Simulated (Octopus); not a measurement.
# SiCNCl2 (SMILES N#C[Si](Cl)Cl) at UPBE (scalar, in the pseudopotentials, hscv_pbe potentials, box margin 3.5 angstrom, extra states 0, grid spacing 0.15 angstrom, mix field default)

Aim: the vertical ionisation energy of SiCNCl2 at UPBE (scalar, in the pseudopotentials, hscv_pbe potentials, box margin 3.5 angstrom, extra states 0, grid spacing 0.15 angstrom, mix field default), from 2 runs. 

The results are computed with Octopus 16.4.

6 further runs of the same task are left out: 6 set aside as unsound or not needed.

### 1 The molecule

The species is SiCNCl2 (5 atoms), meant as a doublet with charge 0. As SMILES, `N#C[Si](Cl)Cl`. The shape is that of a PBE0-D4/def2-TZVP optimisation.

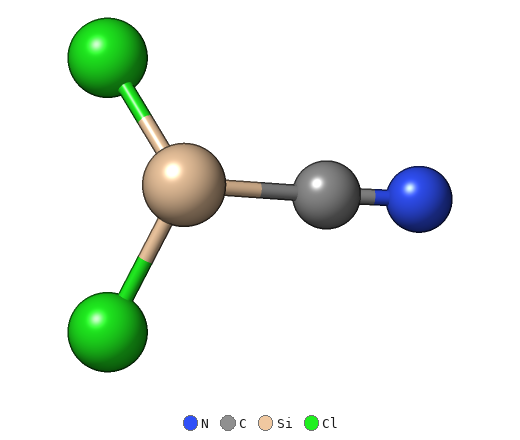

The structure, seen from a chosen angle (nitrogen blue, carbon grey, silicon light orange, chlorine green).

### 2 Energy and gradient at UPBE (scalar, in the pseudopotentials, hscv_pbe potentials, box margin 3.5 angstrom, extra states 0, grid spacing 0.15 angstrom, mix field default)

Command:

```sh
$ OMP_NUM_THREADS=1 octopus > gs.log
```

The log of the run:

```text
Version                : 16.4
[... 41 lines left out ...]
** Warning:
[... 151 lines left out ...]
Converged eigenvectors: 0
[... 6 lines left out ...]
  [output of 10 eigenvalues skipped: maximum error = 8.8E-01]
[... 19 lines left out ...]
#  State  Spin  Eigenvalue [eV]  Occupation    Error
[... 5 lines left out ...]
  [output of 10 eigenvalues skipped: maximum error = 2.7E-01]
[... 64 lines left out ...]
Converged eigenvectors: 0
#  State  Spin  Eigenvalue [eV]  Occupation    Error
[... 5 lines left out ...]
  [output of 10 eigenvalues skipped: maximum error = 1.3E-06]
[... 19 lines left out ...]
#  State  Spin  Eigenvalue [eV]  Occupation    Error
[... 5 lines left out ...]
  [output of 10 eigenvalues skipped: maximum error = 8.5E-07]
[... 15 lines left out ...]
Info: SCF converged in   19 iterations
[... 1 line left out ...]
**   Some of the states are not fully converged!
[... 1 line left out ...]
Octopus emitted 4 warnings.
```

Wall time 2.2 min (1 thread of Arm Neoverse N1, shared host); peak memory 0.19 GiB.

### 3 The singlet cation: energy and gradient at PBE (scalar, in the pseudopotentials, hscv_pbe potentials, box margin 3.5 angstrom, extra states 0, grid spacing 0.15 angstrom, mix field default)

Command:

```sh
$ OMP_NUM_THREADS=1 octopus > gs.log
```

The log of the run:

```text
Version                : 16.4
[... 41 lines left out ...]
** Warning:
[... 142 lines left out ...]
Converged eigenvectors: 0
#  State  Eigenvalue [eV]  Occupation    Error
[... 9 lines left out ...]
Converged eigenvectors: 0
#  State  Eigenvalue [eV]  Occupation    Error
[... 85 lines left out ...]
Converged eigenvectors: 0
#  State  Eigenvalue [eV]  Occupation    Error
[... 9 lines left out ...]
Converged eigenvectors: 0
#  State  Eigenvalue [eV]  Occupation    Error
[... 6 lines left out ...]
Info: SCF converged in   29 iterations
[... 1 line left out ...]
**   Some of the states are not fully converged!
[... 1 line left out ...]
Octopus emitted 4 warnings.
```

It took 95 s on 1 thread of Arm Neoverse N1, shared host; peak memory 0.15 GiB.

### 4 Outcome

Level: UPBE (scalar, in the pseudopotentials, hscv_pbe potentials, box margin 3.5 angstrom, extra states 0, grid spacing 0.15 angstrom, mix field default).

| quantity | value |
| --- | --- |
| run 1, UPBE: total energy | -49.59304 Eh |
| run 1, UPBE: dipole moment | 2.80 D |
| run 1, UPBE: HOMO energy (highest over α and β) | -6.32 eV |
| singlet cation: total energy | -49.25026 Eh |
| singlet cation: HOMO energy | -14.15 eV |
| singlet cation: largest force on an atom | 3.624 eV/Å |
| vertical ionisation energy (to the singlet cation) | 9.327 eV |

**Reading.** Removing an electron at fixed nuclei costs 9.33 eV (215 kcal/mol). Only the singlet of the ionised species was computed; a triplet could lie lower.
